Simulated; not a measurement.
## Geometry relaxation, with input and output: Ga₃SbAs₂ (part 1 of 2)

- system: Ga₃SbAs₂ (P3m1, 6 atoms in the cell)
- method: DFT PBE, scalar-relativistic, plane waves, PAW, no spin polarisation

The structure was made by a generator, so it may or may not be a known phase.

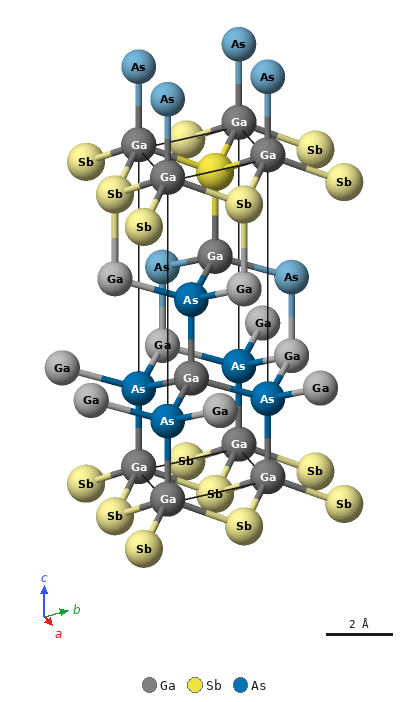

*The structure as given in the input (ball-and-stick view of the cell of the calculation, seen slightly off an axis; neighbours outside the cell are drawn fainter). An atom can appear more than once, as a periodic image.*

Near neighbours in the periodic cell (some may lie outside the picture): Ga has 1 As at 2.46 Å and 3 Sb at 2.58 Å; Ga has 4 As at 2.47 to 2.51 Å; Ga has 3 As at 2.51 Å and 1 Sb at 2.66 Å; Sb has 4 Ga at 2.58 to 2.66 Å; As has 4 Ga at 2.46 to 2.51 Å.

**Input file**
```yaml
crystal:
  lattice:
    - [4.1354481377, 2.86e-08, 0.0]
    - [-2.0677240936, 3.581403129, 0.0]
    - [0.0, 0.0, 10.1355232497]
  atoms:
    - { symbol: Ga, position: [0.0, 0.0, 0.013706] }
    - { symbol: Ga, position: [0.6666666667, 0.3333333333, 0.333041] }
    - { symbol: Ga, position: [0.3333333333, 0.6666666667, 0.654131] }
    - { symbol: Sb, position: [0.3333333333, 0.6666666667, 0.91622] }
    - { symbol: As, position: [0.0, 0.0, 0.256092] }
    - { symbol: As, position: [0.6666666667, 0.3333333333, 0.57681] }
basis:
  ecutwfc: 420
kpoints:
  mp_grid: { grid: [12, 12, 4] }
hamiltonian:
  xc: pbe
scf:
  occupations: { method: gaussian, width: 0.1 }
output:
  forces: true
  stress: true
  eigenvalues: true
  write_density: true
  write_potential: true
  elf: true
  volumetric_format: npy
relax:
  adjacent_minimum: "off"
  f_tol: 0.01
  max_steps: 30
  cell: { stress_tol: 0.1, fix: [volume] }
```

Machine: 4 threads of Intel Xeon @ 2.90GHz (Ice Lake), 32 GiB of memory available, shared host.

Command:
```bash
dft run input.yaml --threads 4 --pin off --max-ram 8192MiB --backend cpu --events-out ev --progress --plain --runs-dir out
```

**Log**
```
Engine: dft, x86_64-unknown-linux-gnu
Pseudopotentials: kind: paw
Pseudopotential: Ga, paw, valence charge 13, recommended cutoff 420 eV (normal), Ga.paw
Pseudopotential: Sb, paw, valence charge 15, recommended cutoff 420 eV (normal), Sb.paw
Pseudopotential: As, paw, valence charge 15, recommended cutoff 420 eV (normal), As.paw
Functional definition: PBE
  parameter kappa = 0.804
  parameter beta = 0.06672455060314922
  exchange = pbe_x(kappa = kappa, mu = beta*pi^2/3)
  correlation = pbe_c(beta = beta)
Crystal: 6 atoms, lattice volume = 150.114 Å³
Basis set: ecut = 420 eV, 2877 PW (Γ), exchange–correlation on 60×60×144 points (8 copies of the dense FFT grid, shifted against one another)
Bands: 51, of which v1, the nominal top of the filled ones, is band 42 counted from 1 (41 counted from 0)
Symmetry: 6 space group operations
Space group: P3m1 (ITA 156), of the structure as read, at distance tolerance 5.3e-5 Å
k-points: 69 of 576 (time reversal used)
Non-local potential: Ga, projectors of the file, l = 0: 2, l = 1: 2, l = 2: 3, l = 3: 1
Non-local potential: Sb, projectors of the file, l = 0: 2, l = 1: 2, l = 2: 2, l = 3: 2
Non-local potential: As, projectors of the file, l = 0: 2, l = 1: 2, l = 2: 3, l = 3: 1
PAW form: soft (Blöchl's): semilocal exchange-correlation on the pseudo side does not see the compensation charge
PAW one-centre angular grid: Ga, 590 points (default); XC on 64 Gauss nodes
PAW one-centre angular grid: Sb, 590 points (default); XC on 64 Gauss nodes
PAW one-centre angular grid: As, 590 points (default); XC on 64 Gauss nodes
Initial density: superposition of atomic densities (neutral atoms: chi_scale 0, normalization atom), corrected by the library's trained network
Initial wavefunctions: pseudopotential atomic-orbital guess
Functional: x = pbe(κ = 0.804, μ = 0.2195149727645171), c = pbe(β = 0.06672455060314922)
SCF iter   1: F=—  HF=-27547.363084 eV  |F-HF|=—  |Δ(HF+E_count)|=         —  Δρ=2.21e-3  dr2=3.28e-2  ethr=1.77e-3  ⟨swp⟩=6.8  Hψ=13134  notcnv=0  defer=1
preconditioner: auto → Resta (q_TF=auto, 2.477 Å⁻¹)  ε∞=3.4  [insulator: Δε(μ)=0.248 eV  Ē_g=14.293 eV  σ=0.100 eV  W_gap=0.68  n_scr=36 (ndim 8)  ℏωp=22.3 eV  f_vac=0.092  D(μ)=0.07/eV (n_scr^D=0)  ε∞_Penn≈3.4]
SCF iter   2: F=—  HF=-27547.353030 eV  |F-HF|=—  |Δ(HF+E_count)|=   1.01e-2  Δρ=1.14e-3  dr2=3.74e-3  ethr=3.91e-5  ⟨swp⟩=2.4  Hψ=5403  notcnv=0  defer=3
SCF iter   3: F=—  HF=-27547.352290 eV  |F-HF|=—  |Δ(HF+E_count)|=   7.40e-4  Δρ=5.41e-4  dr2=6.97e-4  ethr=4.45e-6  ⟨swp⟩=2.0  Hψ=5153  notcnv=0  defer=3
SCF iter   4: F=—  HF=-27547.352176 eV  |F-HF|=—  |Δ(HF+E_count)|=   1.14e-4  Δρ=2.52e-4  dr2=1.60e-4  ethr=8.30e-7  ⟨swp⟩=2.0  Hψ=5153  notcnv=0  defer=3
SCF iter   5: F=—  HF=-27547.352230 eV  |F-HF|=—  |Δ(HF+E_count)|=   5.43e-5  Δρ=9.03e-5  dr2=2.10e-5  ethr=1.91e-7  ⟨swp⟩=2.0  Hψ=4059  notcnv=0  defer=3
SCF iter   6: F=—  HF=-27547.352232 eV  |F-HF|=—  |Δ(HF+E_count)|=   1.22e-6  Δρ=2.55e-5  dr2=1.53e-6  ethr=2.49e-8  ⟨swp⟩=2.0  Hψ=4127  notcnv=0  defer=3
SCF iter   7: F=—  HF=-27547.352233 eV  |F-HF|=—  |Δ(HF+E_count)|=   1.88e-6  Δρ=1.09e-5  dr2=2.23e-7  ethr=1.82e-9  ⟨swp⟩=2.0  Hψ=6168  notcnv=0  defer=3
SCF iter   8: F=-27547.352234 eV  HF=-27547.352234 eV  |F-HF|=1.88e-9  |Δ(HF+E_count)|=   3.92e-7  Δρ=3.69e-6  dr2=1.70e-8  ethr=1.19e-10  ⟨swp⟩=14.2  Hψ=27602  notcnv=0
SCF 1 converged in 8 iterations: F = -27547.352234 eV  dr2 = 1.70e-8
  greatest PAW one-centre occupation: 0.999 electrons in one spin orbital (limit 2), on the As atom at site 4 (counted from 0), in its partial waves of l = 2
relax step   1: F+E_penalty+E_count = -27547.35223382 eV  Δ(F+E_penalty+E_count) = +0.000e0 eV  max|allowed force component| = 4.846e-2 eV/Å  Δτ_max = 0.0000 Å  P = +1.771 GPa  Ω = 150.114 Å³  fix = [volume]  reactions: volume +1.771 GPa  (8 SCF iters, dr2 threshold 1.00e-7 eV, accepted)
Initial density: handed on by an earlier stage of this run
Initial wavefunctions: those handed on with the density
iter 1 solved again at ethr=2.17e-7 eV; its pass at ethr=3.10e-3 eV (dr2=1.82e-4 eV) is discarded
SCF iter   1: F=—  HF=-27547.352384 eV  |F-HF|=—  |Δ(HF+E_count)|=         —  Δρ=3.69e-4  dr2=1.86e-4  ethr=2.17e-7  ⟨swp⟩=2.8  Hψ=14542  notcnv=0
preconditioner: auto → Kerker (q_TF=auto, 2.477 Å⁻¹)  [metal: Δε(μ)=0.094 eV  Ē_g=14.276 eV  σ=0.100 eV  W_gap=0.46  n_scr=36 (ndim 8)  ℏωp=22.3 eV  f_vac=0.084  D(μ)=0.14/eV (n_scr^D=0)]
SCF iter   2: F=—  HF=-27547.352369 eV  |F-HF|=—  |Δ(HF+E_count)|=   1.52e-5  Δρ=2.11e-4  dr2=1.11e-4  ethr=2.17e-7  ⟨swp⟩=1.0  Hψ=3519  notcnv=0
SCF iter   3: F=—  HF=-27547.352334 eV  |F-HF|=—  |Δ(HF+E_count)|=   3.46e-5  Δρ=4.79e-5  dr2=3.36e-5  ethr=1.32e-7  ⟨swp⟩=1.8  Hψ=3610  notcnv=0
SCF iter   4: F=—  HF=-27547.352332 eV  |F-HF|=—  |Δ(HF+E_count)|=   2.44e-6  Δρ=4.72e-5  dr2=1.26e-5  ethr=4.00e-8  ⟨swp⟩=2.0  Hψ=5018  notcnv=0
SCF iter   5: F=—  HF=-27547.352328 eV  |F-HF|=—  |Δ(HF+E_count)|=   3.76e-6  Δρ=2.17e-5  dr2=3.56e-6  ethr=1.50e-8  ⟨swp⟩=2.0  Hψ=5358  notcnv=0
SCF iter   6: F=—  HF=-27547.352328 eV  |F-HF|=—  |Δ(HF+E_count)|=   3.45e-7  Δρ=7.75e-6  dr2=3.58e-7  ethr=4.24e-9  ⟨swp⟩=2.0  Hψ=3783  notcnv=0
SCF iter   7: F=-27547.352328 eV  HF=-27547.352328 eV  |F-HF|=2.93e-8  |Δ(HF+E_count)|=   1.06e-9  Δρ=4.03e-6  dr2=7.36e-8  ethr=1.75e-10  ⟨swp⟩=9.8  Hψ=24743  notcnv=0
SCF 2 converged in 7 iterations: F = -27547.352328 eV  dr2 = 7.36e-8
relax step   2: F+E_penalty+E_count = -27547.35232792 eV  Δ(F+E_penalty+E_count) = -9.409e-5 eV  max|allowed force component| = 4.604e-2 eV/Å  Δτ_max = 0.0087 Å  P = +1.745 GPa  Ω = 150.114 Å³  energy of the carried Pulay correction = +9.673e-17 eV  fix = [volume]  reactions: volume +1.745 GPa  (7 SCF iters, dr2 threshold 1.47e-7 eV, accepted)
iter 1 solved again at ethr=3.63e-8 eV; its pass at ethr=3.10e-3 eV (dr2=3.05e-5 eV) is discarded
SCF iter   1: F=—  HF=-27547.352482 eV  |F-HF|=—  |Δ(HF+E_count)|=         —  Δρ=1.67e-4  dr2=3.08e-5  ethr=3.63e-8  ⟨swp⟩=2.9  Hψ=12750  notcnv=0
preconditioner: auto → Kerker (q_TF=auto, 2.477 Å⁻¹)  [metal: Δε(μ)=0.094 eV  Ē_g=14.277 eV  σ=0.100 eV  W_gap=0.46  n_scr=36 (ndim 8)  ℏωp=22.3 eV  f_vac=0.083  D(μ)=0.14/eV (n_scr^D=0)]
SCF iter   2: F=—  HF=-27547.352458 eV  |F-HF|=—  |Δ(HF+E_count)|=   2.41e-5  Δρ=9.49e-5  dr2=1.74e-5  ethr=3.63e-8  ⟨swp⟩=1.0  Hψ=3519  notcnv=0
SCF iter   3: F=—  HF=-27547.352455 eV  |F-HF|=—  |Δ(HF+E_count)|=   2.35e-6  Δρ=1.93e-5  dr2=5.05e-6  ethr=2.07e-8  ⟨swp⟩=1.8  Hψ=3605  notcnv=0
SCF iter   4: F=—  HF=-27547.352455 eV  |F-HF|=—  |Δ(HF+E_count)|=   3.80e-7  Δρ=1.56e-5  dr2=1.84e-6  ethr=6.01e-9  ⟨swp⟩=2.0  Hψ=5863  notcnv=0
SCF iter   5: F=—  HF=-27547.352455 eV  |F-HF|=—  |Δ(HF+E_count)|=   4.73e-7  Δρ=8.94e-6  dr2=6.11e-7  ethr=2.19e-9  ⟨swp⟩=2.0  Hψ=5889  notcnv=0
SCF iter   6: F=-27547.352454 eV  HF=-27547.352455 eV  |F-HF|=8.78e-8  |Δ(HF+E_count)|=   6.32e-8  Δρ=3.70e-6  dr2=8.43e-8  ethr=1.58e-10  ⟨swp⟩=6.8  Hψ=23023  notcnv=0
SCF 3 converged in 6 iterations: F = -27547.352454 eV  dr2 = 8.43e-8
relax step   3: F+E_penalty+E_count = -27547.35245446 eV  Δ(F+E_penalty+E_count) = -1.265e-4 eV  max|allowed force component| = 3.823e-3 eV/Å  Δτ_max = 0.0040 Å  P = +1.755 GPa  Ω = 150.114 Å³  energy of the carried Pulay correction = +5.374e-17 eV  fix = [volume]  reactions: volume +1.755 GPa  (6 SCF iters, dr2 threshold 1.32e-7 eV, accepted)
Initial wavefunctions: pseudopotential atomic-orbital guess (no wavefunctions were taken with the density)
iter 1 solved again at ethr=4.24e-7 eV; its pass at ethr=3.10e-3 eV (dr2=3.56e-4 eV) is discarded
SCF iter   1: F=—  HF=-27547.352470 eV  |F-HF|=—  |Δ(HF+E_count)|=         —  Δρ=4.76e-6  dr2=9.82e-8  ethr=4.24e-7  ⟨swp⟩=3.0  Hψ=21316  notcnv=0
eigensolver tolerance schedule: the retry pair's looser diagonalisation over-reported the residual by 3628.06 of it (diagonalisation noise at 0.99 of the residual, at the tolerance the schedule requests for it); recorded, not acted on — ethr = c·dr2/N_el stays at c = 1.0e-1
preconditioner: auto → Kerker (q_TF=auto, 2.477 Å⁻¹)  [metal: Δε(μ)=0.098 eV  Ē_g=14.277 eV  σ=0.100 eV  W_gap=0.48  n_scr=36 (ndim 8)  ℏωp=22.3 eV  f_vac=0.083  D(μ)=0.13/eV (n_scr^D=0)]
SCF iter   2: F=—  HF=-27547.352453 eV  |F-HF|=—  |Δ(HF+E_count)|=   1.73e-5  Δρ=3.03e-6  dr2=6.77e-8  ethr=1.17e-10  ⟨swp⟩=2.9  Hψ=7909  notcnv=0
SCF iter   3: F=—  HF=-27547.352453 eV  |F-HF|=—  |Δ(HF+E_count)|=   2.00e-9  Δρ=2.00e-6  dr2=4.90e-8  ethr=8.06e-11  ⟨swp⟩=2.0  Hψ=4045  notcnv=0
SCF iter   4: F=—  HF=-27547.352453 eV  |F-HF|=—  |Δ(HF+E_count)|=   1.14e-9  Δρ=1.24e-6  dr2=1.99e-8  ethr=5.83e-11  ⟨swp⟩=1.3  Hψ=3544  notcnv=0
SCF iter   5: F=—  HF=-27547.352453 eV  |F-HF|=—  |Δ(HF+E_count)|=   1.57e-9  Δρ=1.01e-6  dr2=4.20e-9  ethr=2.37e-11  ⟨swp⟩=2.0  Hψ=5370  notcnv=0
SCF iter   6: F=—  HF=-27547.352453 eV  |F-HF|=—  |Δ(HF+E_count)|=  2.40e-10  Δρ=4.31e-7  dr2=1.01e-9  ethr=5.00e-12  ⟨swp⟩=2.0  Hψ=5335  notcnv=0
SCF iter   7: F=-27547.352453 eV  HF=-27547.352453 eV  |F-HF|=1.75e-10  |Δ(HF+E_count)|=  3.49e-10  Δρ=2.70e-7  dr2=2.13e-10  ethr=1.00e-12  ⟨swp⟩=5.2  Hψ=18953  notcnv=0
SCF 4 converged in 7 iterations: F = -27547.352453 eV  dr2 = 2.13e-10
relax step   4: F+E_penalty+E_count = -27547.35245311 eV  Δ(F+E_penalty+E_count) = +1.351e-6 eV  max|allowed force component| = 3.862e-3 eV/Å  Δτ_max = 0.0000 Å  P = +1.755 GPa  Ω = 150.114 Å³  fix = [volume]  reactions: volume +1.755 GPa  stress off target by 1.52e-2 GPa on what of the cell is left free  SCF on the basis re-selected at this cell (its energy is not comparable with the rows above)  (7 SCF iters)
```

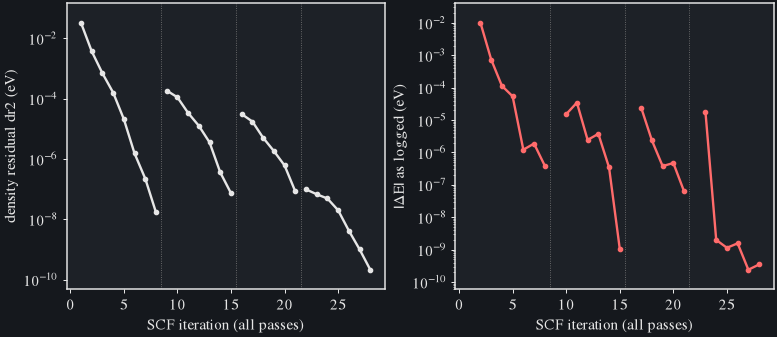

*Convergence of the self-consistent field: density residual dr2 and size of the energy change against the SCF iteration. The dotted lines part the SCF passes of the relaxation: geometry steps, rejected trials and re-solves on a re-selected basis.*

The passes take 8, 7, 6 and 7 iterations.

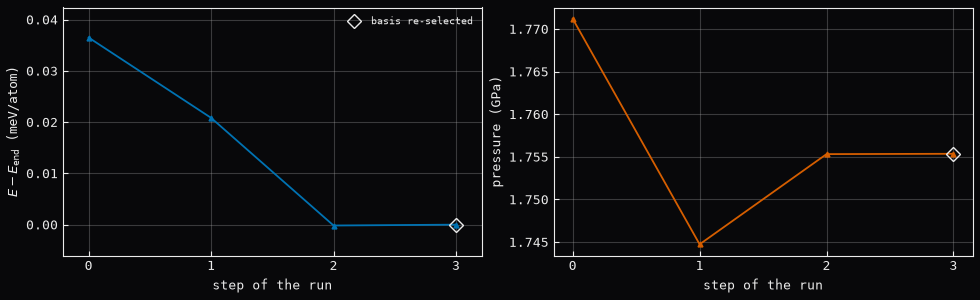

*Progress of the relaxation, step by step (the first geometry is step 0 here and step 1 in the log).*

Sb4 moves most relative to the cell: 0.005 Å. By element the largest moves are Sb 0.005 Å, As 0.003 Å, Ga 0.003 Å. The space group stays P3m1 (No. 156). Over 2 geometry steps the energy falls by next to nothing (0.0 meV per atom). The largest force component goes from 0.048 to 0.0039 eV/Å. The pressure goes from 1.77 to 1.76 GPa. A last SCF at the same geometry on a re-selected plane-wave basis shifts the energy by +0.0 meV per atom. (Atoms are counted from 1 in the order of the input.)

```
basis re-selected at this cell: Δ(F+E_penalty+E_count) = +1.351e-6 eV, ΔP = +0.000 GPa vs the last step (what re-selecting the basis moved, of the pressure what is left beyond the Pulay correction that the steps carried, after the strain that the cell walked since its last selection, with what the two solves' SCF thresholds leave and, on support functions, any second-order correction that the steps lacked; it is no measure of the basis error at this ecutwfc). This SCF's stress stands 1.52e-2 GPa from its target on what of the cell is left free (relax.cell.stress_tol is 1.00e-1 GPa) and its largest allowed force component is 3.86e-3 eV/Å (relax.f_tol is 1.00e-2 eV/Å): within both
SCF converged after 7 iterations
Free energy (F): -27547.352453 eV
Harris-Foulkes:  -27547.352453 eV  (|F-HF|=1.75e-10)
Internal energy: -27547.351794 eV  (E = F + TS)
E sigma→0 (E₀):  -27547.352123 eV
Entropy (-TS):   -0.000659 eV (-0.110 meV/atom)
Fermi energy:    8.125595 eV
```

The PBE fixed-volume relaxation behind this (6 atoms in its input) took 38 s of wall time on 4 threads of Intel Xeon Platinum 8375C (Ice Lake). The machine was shared with other jobs. The program was a development build.
